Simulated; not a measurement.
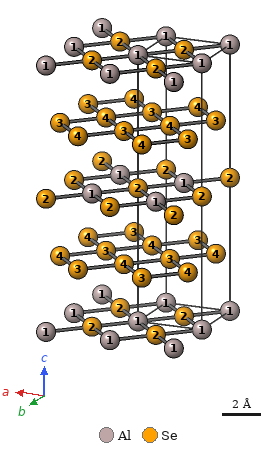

This is the input geometry for a relaxation of solid AlSe₃ (built on the TiAl3 (D0_22)_139 type). The picture is a ball-and-stick view of the conventional cell (2 times the calculation's cell), repeated 2 × 2 × 1 with one cell outlined, seen from a free direction. Lengths and directions refer to the drawn axes.

All numbers below come from DFT PBE, scalar-relativistic, plane waves, PAW; settings changed.

Input file:
```yaml
crystal:
  lattice:
    - [-1.8613918145, 1.8613918145, 7.432795657]
    - [1.8613918145, -1.8613918145, 7.432795657]
    - [1.8613918145, 1.8613918145, -7.432795657]
  atoms:
    - { symbol: Al, position: [0.0, 0.0, 0.0] }
    - { symbol: Se, position: [0.5, 0.5, 0.0] }
    - { symbol: Se, position: [0.25, 0.75, 0.5] }
    - { symbol: Se, position: [0.75, 0.25, 0.5] }
basis:
  ecutwfc: 420
  xc_grid: 4
kpoints:
  mp_grid: { grid: [18, 18, 18] }
hamiltonian:
  xc: pbe
scf:
  occupations: { method: gaussian, width: 0.1 }
  convergence: { dr2_threshold: 1.0e-06 }
output:
  forces: true
  eigenvalues: true
  stress: true
relax:
  adjacent_minimum: "off"
  f_tol: 0.01
  max_steps: 80
  cell: { stress_tol: 0.05 }
```

Run as
```bash
dft run input.yaml --threads 1 --pin off --max-ram 2560MiB --backend cpu --events-out ev --progress --plain --runs-dir out
```

Q: What does the optimiser find from here?

A: After 2 accepted moves (3 points after the start) the energy has fallen by 5.5 meV per cell of the calculation. All forces vanish by symmetry, so only the cell relaxes. The pressure goes from −0.92 to −0.02 GPa. At 1 point the geometry stayed and the basis and grid were re-selected for the new cell (energy shift of 0.1 meV per cell of the calculation at most each time). The atoms keep their places relative to the cell (all moves are under 0.005 Å). The volume changes by −1.4 %, with a = b 3.723 → 3.700 Å (−0.6 %), c 14.866 → 14.835 Å (−0.2 %). Near-neighbour distances that change, for instance: Se3–Se4 2.632 → 2.616 Å, Al1–Se2 2.632 → 2.616 Å. The space group stays I4/mmm (No. 139).

Final geometry:

```
Al Se
1.0
    -1.85009    1.85009    7.41752
     1.85009   -1.85009    7.41752
     1.85009    1.85009   -7.41752
Al Se
1 3
Direct
  0.00000 0.00000 0.00000
  0.50000 0.50000 0.00000
  0.25000 0.75000 0.50000
  0.75000 0.25000 0.50000
```

Limits of the set-up: layers or molecules are held without a dispersion correction, so their spacing is unreliable.
